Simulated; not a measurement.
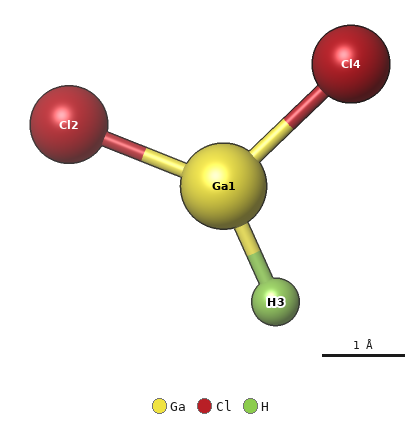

The starting structure (ball-and-stick view, seen on its broad side; atoms are numbered from 1 in the order of the input). Sticks mark near contacts.

GaHCl₂: molecular dynamics (part 1 of 2)

- system: GaHCl₂
- method: RKS PBE0/def2-SVP

It belongs to a series of runs on one base structure; here: dynamics from the last frame of an earlier run. Figures and captions count atoms from 1; the log counts them from 0 in places.

The program's output:
```
Engine: dft, x86_64-unknown-linux-gnu
Functional definition: PBE0
  parameter a = 0.25
  parameter kappa = 0.804
  parameter beta = 0.06672455060314922
  exchange = (1 - a)*pbe_x(kappa = kappa, mu = beta*pi^2/3) + a*exact_x
  correlation = pbe_c(beta = beta)
728 factors; integrals over basis functions are off by at most 3.1e-4 eV
mean field evaluation 1: about -77411.6420 eV, gradient 2.4e1 eV
mean field evaluation 2: about -77411.0281 eV, gradient 3.2e1 eV
mean field evaluation 4: about -77412.6874 eV, gradient 2.3e-1 eV
mean field evaluation 8: about -77412.6877 eV, gradient 1.6e-2 eV
mean field -77412.68773881 eV, -2844.8638021970 hartree, gradient 5.2e-5 eV, S^2 0.000000; 0 other end points of the search recorded, 0 dependent functions left out
the calculation of the forces begins
reference -77412.68776378 eV, -2844.8638031146 hartree; 33, 33 occupied and 40, 40 virtual orbitals, 728 factors
md step     0: t =     0.00 fs  T =   225.0 K  F+E_penalty+E_count = -77412.68773881 eV  E_kin = 0.116334 eV  (22 SCF iters)
these checks for a lower state are left out or cut short: starts, cluster_reference, orbital_swaps, neighbouring_geometries, increment
728 factors; integrals over basis functions are off by at most 3.1e-4 eV
mean field evaluation 16: about -77412.6869 eV, gradient 3.9e-1 eV
mean field -77412.68708031 eV, -2844.8637779974 hartree, gradient 2.3e-5 eV, S^2 0.000000; 0 other end points of the search recorded, 0 dependent functions left out
the calculation of the forces begins
reference -77412.68710527 eV, -2844.8637789149 hartree; 33, 33 occupied and 40, 40 virtual orbitals, 728 factors
md step     1: t =     0.50 fs  T =   222.5 K  F+E_penalty+E_count = -77412.68708031 eV  E_kin = 0.115049 eV  (20 SCF iters)
[... from here on the SCF iterations and repeated set-up lines of each step are left out, up to the last step ...]
md step     2: t =     1.00 fs  T =   232.0 K  F+E_penalty+E_count = -77412.68629254 eV  E_kin = 0.119968 eV  (21 SCF iters)
md step     3: t =     1.50 fs  T =   236.0 K  F+E_penalty+E_count = -77412.68586199 eV  E_kin = 0.122021 eV  (21 SCF iters)
md step     4: t =     2.00 fs  T =   238.2 K  F+E_penalty+E_count = -77412.68610696 eV  E_kin = 0.123142 eV  (21 SCF iters)
md step     5: t =     2.50 fs  T =   242.3 K  F+E_penalty+E_count = -77412.68727515 eV  E_kin = 0.125254 eV  (22 SCF iters)
md step     6: t =     3.00 fs  T =   254.6 K  F+E_penalty+E_count = -77412.68953119 eV  E_kin = 0.131628 eV  (22 SCF iters)
md step     7: t =     3.50 fs  T =   262.8 K  F+E_penalty+E_count = -77412.69330469 eV  E_kin = 0.135869 eV  (22 SCF iters)
md step     8: t =     4.00 fs  T =   272.8 K  F+E_penalty+E_count = -77412.69884693 eV  E_kin = 0.141060 eV  (21 SCF iters)
md step     9: t =     4.50 fs  T =   288.1 K  F+E_penalty+E_count = -77412.70603819 eV  E_kin = 0.148977 eV  (21 SCF iters)
md step    10: t =     5.00 fs  T =   305.0 K  F+E_penalty+E_count = -77412.71477597 eV  E_kin = 0.157704 eV  (21 SCF iters)
md step    11: t =     5.50 fs  T =   330.6 K  F+E_penalty+E_count = -77412.72461581 eV  E_kin = 0.170919 eV  (21 SCF iters)
md step    12: t =     6.00 fs  T =   348.7 K  F+E_penalty+E_count = -77412.73479430 eV  E_kin = 0.180317 eV  (26 SCF iters)
md step    13: t =     6.50 fs  T =   362.7 K  F+E_penalty+E_count = -77412.74443712 eV  E_kin = 0.187525 eV  (26 SCF iters)
md step    14: t =     7.00 fs  T =   376.6 K  F+E_penalty+E_count = -77412.75311635 eV  E_kin = 0.194707 eV  (26 SCF iters)
md step    15: t =     7.50 fs  T =   389.7 K  F+E_penalty+E_count = -77412.76042588 eV  E_kin = 0.201485 eV  (26 SCF iters)
md step    16: t =     8.00 fs  T =   403.4 K  F+E_penalty+E_count = -77412.76605728 eV  E_kin = 0.208548 eV  (26 SCF iters)
md step    17: t =     8.50 fs  T =   424.9 K  F+E_penalty+E_count = -77412.77001994 eV  E_kin = 0.219682 eV  (26 SCF iters)
md step    18: t =     9.00 fs  T =   433.0 K  F+E_penalty+E_count = -77412.77242359 eV  E_kin = 0.223854 eV  (26 SCF iters)
md step    19: t =     9.50 fs  T =   433.6 K  F+E_penalty+E_count = -77412.77366635 eV  E_kin = 0.224206 eV  (24 SCF iters)
md step    20: t =    10.00 fs  T =   439.7 K  F+E_penalty+E_count = -77412.77446986 eV  E_kin = 0.227339 eV  (26 SCF iters)
md step    21: t =    10.50 fs  T =   448.6 K  F+E_penalty+E_count = -77412.77578110 eV  E_kin = 0.231930 eV  (26 SCF iters)
md step    22: t =    11.00 fs  T =   455.6 K  F+E_penalty+E_count = -77412.77822658 eV  E_kin = 0.235574 eV  (25 SCF iters)
md step    23: t =    11.50 fs  T =   459.4 K  F+E_penalty+E_count = -77412.78194516 eV  E_kin = 0.237540 eV  (26 SCF iters)
md step    24: t =    12.00 fs  T =   471.7 K  F+E_penalty+E_count = -77412.78697068 eV  E_kin = 0.243891 eV  (26 SCF iters)
md step    25: t =    12.50 fs  T =   486.5 K  F+E_penalty+E_count = -77412.79312758 eV  E_kin = 0.251551 eV  (26 SCF iters)
md step    26: t =    13.00 fs  T =   505.5 K  F+E_penalty+E_count = -77412.79962833 eV  E_kin = 0.261363 eV  (26 SCF iters)
md step    27: t =    13.50 fs  T =   510.3 K  F+E_penalty+E_count = -77412.80536118 eV  E_kin = 0.263840 eV  (26 SCF iters)
md step    28: t =    14.00 fs  T =   525.8 K  F+E_penalty+E_count = -77412.80940058 eV  E_kin = 0.271866 eV  (26 SCF iters)
md step    29: t =    14.50 fs  T =   520.3 K  F+E_penalty+E_count = -77412.81124431 eV  E_kin = 0.269019 eV  (26 SCF iters)
md step    30: t =    15.00 fs  T =   519.6 K  F+E_penalty+E_count = -77412.81053497 eV  E_kin = 0.268631 eV  (26 SCF iters)
md step    31: t =    15.50 fs  T =   504.3 K  F+E_penalty+E_count = -77412.80712510 eV  E_kin = 0.260734 eV  (26 SCF iters)
md step    32: t =    16.00 fs  T =   484.2 K  F+E_penalty+E_count = -77412.80121185 eV  E_kin = 0.250349 eV  (26 SCF iters)
md step    33: t =    16.50 fs  T =   472.0 K  F+E_penalty+E_count = -77412.79321563 eV  E_kin = 0.244028 eV  (26 SCF iters)
md step    34: t =    17.00 fs  T =   439.2 K  F+E_penalty+E_count = -77412.78369941 eV  E_kin = 0.227109 eV  (26 SCF iters)
md step    35: t =    17.50 fs  T =   419.1 K  F+E_penalty+E_count = -77412.77330904 eV  E_kin = 0.216696 eV  (26 SCF iters)
md step    36: t =    18.00 fs  T =   394.3 K  F+E_penalty+E_count = -77412.76277526 eV  E_kin = 0.203869 eV  (26 SCF iters)
md step    37: t =    18.50 fs  T =   369.4 K  F+E_penalty+E_count = -77412.75280123 eV  E_kin = 0.191001 eV  (26 SCF iters)
md step    38: t =    19.00 fs  T =   353.5 K  F+E_penalty+E_count = -77412.74380944 eV  E_kin = 0.182756 eV  (23 SCF iters)
md step    39: t =    19.50 fs  T =   329.7 K  F+E_penalty+E_count = -77412.73633784 eV  E_kin = 0.170487 eV  (22 SCF iters)
md step    40: t =    20.00 fs  T =   324.0 K  F+E_penalty+E_count = -77412.73089905 eV  E_kin = 0.167529 eV  (21 SCF iters)
md step    41: t =    20.50 fs  T =   323.4 K  F+E_penalty+E_count = -77412.72751556 eV  E_kin = 0.167221 eV  (22 SCF iters)
md step    42: t =    21.00 fs  T =   321.0 K  F+E_penalty+E_count = -77412.72559469 eV  E_kin = 0.165966 eV  (26 SCF iters)
md step    43: t =    21.50 fs  T =   317.0 K  F+E_penalty+E_count = -77412.72448166 eV  E_kin = 0.163885 eV  (26 SCF iters)
md step    44: t =    22.00 fs  T =   315.5 K  F+E_penalty+E_count = -77412.72362147 eV  E_kin = 0.163109 eV  (26 SCF iters)
md step    45: t =    22.50 fs  T =   311.5 K  F+E_penalty+E_count = -77412.72249012 eV  E_kin = 0.161056 eV  (26 SCF iters)
md step    46: t =    23.00 fs  T =   309.6 K  F+E_penalty+E_count = -77412.72046773 eV  E_kin = 0.160087 eV  (26 SCF iters)
md step    47: t =    23.50 fs  T =   309.8 K  F+E_penalty+E_count = -77412.71662739 eV  E_kin = 0.160192 eV  (26 SCF iters)
md step    48: t =    24.00 fs  T =   290.9 K  F+E_penalty+E_count = -77412.71048571 eV  E_kin = 0.150425 eV  (26 SCF iters)
md step    49: t =    24.50 fs  T =   268.7 K  F+E_penalty+E_count = -77412.70216338 eV  E_kin = 0.138938 eV  (26 SCF iters)
md step    50: t =    25.00 fs  T =   246.8 K  F+E_penalty+E_count = -77412.69193741 eV  E_kin = 0.127604 eV  (26 SCF iters)
md step    51: t =    25.50 fs  T =   227.7 K  F+E_penalty+E_count = -77412.68016417 eV  E_kin = 0.117753 eV  (26 SCF iters)
md step    52: t =    26.00 fs  T =   204.5 K  F+E_penalty+E_count = -77412.66755275 eV  E_kin = 0.105739 eV  (26 SCF iters)
md step    53: t =    26.50 fs  T =   188.2 K  F+E_penalty+E_count = -77412.65498119 eV  E_kin = 0.097296 eV  (26 SCF iters)
md step    54: t =    27.00 fs  T =   166.0 K  F+E_penalty+E_count = -77412.64356415 eV  E_kin = 0.085851 eV  (21 SCF iters)
md step    55: t =    27.50 fs  T =   146.0 K  F+E_penalty+E_count = -77412.63428511 eV  E_kin = 0.075475 eV  (22 SCF iters)
md step    56: t =    28.00 fs  T =   133.2 K  F+E_penalty+E_count = -77412.62774047 eV  E_kin = 0.068864 eV  (19 SCF iters)
md step    57: t =    28.50 fs  T =   127.1 K  F+E_penalty+E_count = -77412.62406983 eV  E_kin = 0.065722 eV  (19 SCF iters)
md step    58: t =    29.00 fs  T =   123.7 K  F+E_penalty+E_count = -77412.62284057 eV  E_kin = 0.063938 eV  (24 SCF iters)
md step    59: t =    29.50 fs  T =   123.9 K  F+E_penalty+E_count = -77412.62365136 eV  E_kin = 0.064085 eV  (22 SCF iters)
md step    60: t =    30.00 fs  T =   128.2 K  F+E_penalty+E_count = -77412.62558215 eV  E_kin = 0.066303 eV  (21 SCF iters)
md step    61: t =    30.50 fs  T =   134.1 K  F+E_penalty+E_count = -77412.62761540 eV  E_kin = 0.069323 eV  (21 SCF iters)
md step    62: t =    31.00 fs  T =   139.6 K  F+E_penalty+E_count = -77412.62888561 eV  E_kin = 0.072171 eV  (22 SCF iters)
md step    63: t =    31.50 fs  T =   140.5 K  F+E_penalty+E_count = -77412.62916472 eV  E_kin = 0.072646 eV  (26 SCF iters)
md step    64: t =    32.00 fs  T =   143.7 K  F+E_penalty+E_count = -77412.62846737 eV  E_kin = 0.074308 eV  (26 SCF iters)
md step    65: t =    32.50 fs  T =   145.1 K  F+E_penalty+E_count = -77412.62667174 eV  E_kin = 0.075030 eV  (26 SCF iters)
md step    66: t =    33.00 fs  T =   142.5 K  F+E_penalty+E_count = -77412.62399794 eV  E_kin = 0.073702 eV  (21 SCF iters)
md step    67: t =    33.50 fs  T =   142.0 K  F+E_penalty+E_count = -77412.62092458 eV  E_kin = 0.073430 eV  (21 SCF iters)
md step    68: t =    34.00 fs  T =   136.9 K  F+E_penalty+E_count = -77412.61793128 eV  E_kin = 0.070782 eV  (22 SCF iters)
md step    69: t =    34.50 fs  T =   135.9 K  F+E_penalty+E_count = -77412.61546429 eV  E_kin = 0.070252 eV  (22 SCF iters)
md step    70: t =    35.00 fs  T =   135.4 K  F+E_penalty+E_count = -77412.61407159 eV  E_kin = 0.069983 eV  (22 SCF iters)
md step    71: t =    35.50 fs  T =   139.5 K  F+E_penalty+E_count = -77412.61419166 eV  E_kin = 0.072140 eV  (22 SCF iters)
md step    72: t =    36.00 fs  T =   144.4 K  F+E_penalty+E_count = -77412.61611699 eV  E_kin = 0.074676 eV  (22 SCF iters)
md step    73: t =    36.50 fs  T =   147.7 K  F+E_penalty+E_count = -77412.62018888 eV  E_kin = 0.076375 eV  (22 SCF iters)
md step    74: t =    37.00 fs  T =   161.4 K  F+E_penalty+E_count = -77412.62624241 eV  E_kin = 0.083452 eV  (22 SCF iters)
md step    75: t =    37.50 fs  T =   170.4 K  F+E_penalty+E_count = -77412.63394607 eV  E_kin = 0.088104 eV  (22 SCF iters)
md step    76: t =    38.00 fs  T =   186.4 K  F+E_penalty+E_count = -77412.64285475 eV  E_kin = 0.096395 eV  (22 SCF iters)
md step    77: t =    38.50 fs  T =   204.5 K  F+E_penalty+E_count = -77412.65229262 eV  E_kin = 0.105741 eV  (21 SCF iters)
md step    78: t =    39.00 fs  T =   227.6 K  F+E_penalty+E_count = -77412.66175205 eV  E_kin = 0.117662 eV  (22 SCF iters)
md step    79: t =    39.50 fs  T =   239.7 K  F+E_penalty+E_count = -77412.67080706 eV  E_kin = 0.123917 eV  (26 SCF iters)
md step    80: t =    40.00 fs  T =   254.4 K  F+E_penalty+E_count = -77412.67897695 eV  E_kin = 0.131537 eV  (24 SCF iters)
md step    81: t =    40.50 fs  T =   274.4 K  F+E_penalty+E_count = -77412.68599924 eV  E_kin = 0.141880 eV  (26 SCF iters)
md step    82: t =    41.00 fs  T =   280.9 K  F+E_penalty+E_count = -77412.69165158 eV  E_kin = 0.145245 eV  (26 SCF iters)
md step    83: t =    41.50 fs  T =   289.7 K  F+E_penalty+E_count = -77412.69596990 eV  E_kin = 0.149790 eV  (26 SCF iters)
md step    84: t =    42.00 fs  T =   291.8 K  F+E_penalty+E_count = -77412.69927114 eV  E_kin = 0.150876 eV  (26 SCF iters)
md step    85: t =    42.50 fs  T =   294.4 K  F+E_penalty+E_count = -77412.70190483 eV  E_kin = 0.152215 eV  (26 SCF iters)
md step    86: t =    43.00 fs  T =   296.3 K  F+E_penalty+E_count = -77412.70444155 eV  E_kin = 0.153182 eV  (26 SCF iters)
md step    87: t =    43.50 fs  T =   295.4 K  F+E_penalty+E_count = -77412.70731268 eV  E_kin = 0.152749 eV  (26 SCF iters)
md step    88: t =    44.00 fs  T =   305.9 K  F+E_penalty+E_count = -77412.71085299 eV  E_kin = 0.158152 eV  (26 SCF iters)
md step    89: t =    44.50 fs  T =   320.5 K  F+E_penalty+E_count = -77412.71550305 eV  E_kin = 0.165688 eV  (26 SCF iters)
md step    90: t =    45.00 fs  T =   326.0 K  F+E_penalty+E_count = -77412.72113439 eV  E_kin = 0.168552 eV  (26 SCF iters)
md step    91: t =    45.50 fs  T =   333.0 K  F+E_penalty+E_count = -77412.72735314 eV  E_kin = 0.172167 eV  (26 SCF iters)
md step    92: t =    46.00 fs  T =   349.1 K  F+E_penalty+E_count = -77412.73376191 eV  E_kin = 0.180496 eV  (25 SCF iters)
md step    93: t =    46.50 fs  T =   350.6 K  F+E_penalty+E_count = -77412.73977172 eV  E_kin = 0.181251 eV  (26 SCF iters)
md step    94: t =    47.00 fs  T =   363.8 K  F+E_penalty+E_count = -77412.74491880 eV  E_kin = 0.188112 eV  (26 SCF iters)
md step    95: t =    47.50 fs  T =   368.6 K  F+E_penalty+E_count = -77412.74877146 eV  E_kin = 0.190598 eV  (26 SCF iters)
md step    96: t =    48.00 fs  T =   379.5 K  F+E_penalty+E_count = -77412.75098307 eV  E_kin = 0.196200 eV  (26 SCF iters)
md step    97: t =    48.50 fs  T =   381.6 K  F+E_penalty+E_count = -77412.75144702 eV  E_kin = 0.197282 eV  (26 SCF iters)
md step    98: t =    49.00 fs  T =   385.5 K  F+E_penalty+E_count = -77412.75024509 eV  E_kin = 0.199300 eV  (26 SCF iters)
md step    99: t =    49.50 fs  T =   384.5 K  F+E_penalty+E_count = -77412.74769750 eV  E_kin = 0.198790 eV  (24 SCF iters)
md step   100: t =    50.00 fs  T =   376.3 K  F+E_penalty+E_count = -77412.74424911 eV  E_kin = 0.194566 eV  (26 SCF iters)
md step   101: t =    50.50 fs  T =   374.8 K  F+E_penalty+E_count = -77412.74037953 eV  E_kin = 0.193794 eV  (26 SCF iters)
md step   102: t =    51.00 fs  T =   384.8 K  F+E_penalty+E_count = -77412.73653446 eV  E_kin = 0.198954 eV  (26 SCF iters)
md step   103: t =    51.50 fs  T =   385.5 K  F+E_penalty+E_count = -77412.73315844 eV  E_kin = 0.199293 eV  (26 SCF iters)
md step   104: t =    52.00 fs  T =   395.7 K  F+E_penalty+E_count = -77412.73061283 eV  E_kin = 0.204571 eV  (26 SCF iters)
md step   105: t =    52.50 fs  T =   394.5 K  F+E_penalty+E_count = -77412.72904126 eV  E_kin = 0.203961 eV  (26 SCF iters)
md step   106: t =    53.00 fs  T =   393.8 K  F+E_penalty+E_count = -77412.72827251 eV  E_kin = 0.203630 eV  (26 SCF iters)
md step   107: t =    53.50 fs  T =   390.4 K  F+E_penalty+E_count = -77412.72827447 eV  E_kin = 0.201833 eV  (26 SCF iters)
md step   108: t =    54.00 fs  T =   387.8 K  F+E_penalty+E_count = -77412.72886934 eV  E_kin = 0.200505 eV  (26 SCF iters)
md step   109: t =    54.50 fs  T =   386.3 K  F+E_penalty+E_count = -77412.72954153 eV  E_kin = 0.199748 eV  (26 SCF iters)
md step   110: t =    55.00 fs  T =   387.9 K  F+E_penalty+E_count = -77412.72990033 eV  E_kin = 0.200561 eV  (26 SCF iters)
md step   111: t =    55.50 fs  T =   383.6 K  F+E_penalty+E_count = -77412.72954750 eV  E_kin = 0.198356 eV  (26 SCF iters)
md step   112: t =    56.00 fs  T =   379.1 K  F+E_penalty+E_count = -77412.72805667 eV  E_kin = 0.196006 eV  (26 SCF iters)
md step   113: t =    56.50 fs  T =   384.1 K  F+E_penalty+E_count = -77412.72508057 eV  E_kin = 0.198572 eV  (26 SCF iters)
md step   114: t =    57.00 fs  T =   365.2 K  F+E_penalty+E_count = -77412.72025875 eV  E_kin = 0.188823 eV  (26 SCF iters)
md step   115: t =    57.50 fs  T =   352.5 K  F+E_penalty+E_count = -77412.71362161 eV  E_kin = 0.182244 eV  (26 SCF iters)
md step   116: t =    58.00 fs  T =   341.6 K  F+E_penalty+E_count = -77412.70559706 eV  E_kin = 0.176645 eV  (26 SCF iters)
md step   117: t =    58.50 fs  T =   318.1 K  F+E_penalty+E_count = -77412.69671321 eV  E_kin = 0.164470 eV  (26 SCF iters)
md step   118: t =    59.00 fs  T =   303.7 K  F+E_penalty+E_count = -77412.68790913 eV  E_kin = 0.157045 eV  (24 SCF iters)
md step   119: t =    59.50 fs  T =   290.2 K  F+E_penalty+E_count = -77412.68017343 eV  E_kin = 0.150057 eV  (21 SCF iters)
md step   120: t =    60.00 fs  T =   265.8 K  F+E_penalty+E_count = -77412.67413296 eV  E_kin = 0.137452 eV  (21 SCF iters)
md step   121: t =    60.50 fs  T =   261.4 K  F+E_penalty+E_count = -77412.67004126 eV  E_kin = 0.135132 eV  (21 SCF iters)
md step   122: t =    61.00 fs  T =   251.7 K  F+E_penalty+E_count = -77412.66765969 eV  E_kin = 0.130124 eV  (21 SCF iters)
md step   123: t =    61.50 fs  T =   251.5 K  F+E_penalty+E_count = -77412.66665609 eV  E_kin = 0.130043 eV  (21 SCF iters)
md step   124: t =    62.00 fs  T =   248.4 K  F+E_penalty+E_count = -77412.66661470 eV  E_kin = 0.128452 eV  (21 SCF iters)
md step   125: t =    62.50 fs  T =   255.7 K  F+E_penalty+E_count = -77412.66672637 eV  E_kin = 0.132231 eV  (26 SCF iters)
md step   126: t =    63.00 fs  T =   259.5 K  F+E_penalty+E_count = -77412.66635246 eV  E_kin = 0.134166 eV  (26 SCF iters)
md step   127: t =    63.50 fs  T =   266.7 K  F+E_penalty+E_count = -77412.66512922 eV  E_kin = 0.137895 eV  (26 SCF iters)
md step   128: t =    64.00 fs  T =   269.6 K  F+E_penalty+E_count = -77412.66258994 eV  E_kin = 0.139400 eV  (26 SCF iters)
md step   129: t =    64.50 fs  T =   264.7 K  F+E_penalty+E_count = -77412.65847229 eV  E_kin = 0.136835 eV  (26 SCF iters)
md step   130: t =    65.00 fs  T =   251.0 K  F+E_penalty+E_count = -77412.65318433 eV  E_kin = 0.129791 eV  (25 SCF iters)
md step   131: t =    65.50 fs  T =   232.7 K  F+E_penalty+E_count = -77412.64717886 eV  E_kin = 0.120299 eV  (25 SCF iters)
md step   132: t =    66.00 fs  T =   223.8 K  F+E_penalty+E_count = -77412.64093626 eV  E_kin = 0.115695 eV  (26 SCF iters)
md step   133: t =    66.50 fs  T =   212.1 K  F+E_penalty+E_count = -77412.63497256 eV  E_kin = 0.109665 eV  (21 SCF iters)
md step   134: t =    67.00 fs  T =   205.7 K  F+E_penalty+E_count = -77412.62982838 eV  E_kin = 0.106358 eV  (21 SCF iters)
md step   135: t =    67.50 fs  T =   199.7 K  F+E_penalty+E_count = -77412.62604773 eV  E_kin = 0.103262 eV  (21 SCF iters)
md step   136: t =    68.00 fs  T =   194.7 K  F+E_penalty+E_count = -77412.62378920 eV  E_kin = 0.100666 eV  (21 SCF iters)
md step   137: t =    68.50 fs  T =   199.0 K  F+E_penalty+E_count = -77412.62319620 eV  E_kin = 0.102903 eV  (21 SCF iters)
md step   138: t =    69.00 fs  T =   201.9 K  F+E_penalty+E_count = -77412.62436077 eV  E_kin = 0.104404 eV  (21 SCF iters)
```

Cost: the PBE0/def2-SVP dynamics run behind this (4 atoms in its input) needed 5.4 min (wall time) on one thread of AMD EPYC 7R43 (Zen 3), with a peak memory of 0.17 GiB. Launch command: `dft run input.yaml --threads 1 --pin off --max-ram 2048MiB --backend cpu --events-out ev --progress --plain --runs-dir out`. The host was shared, and the program was a development build.
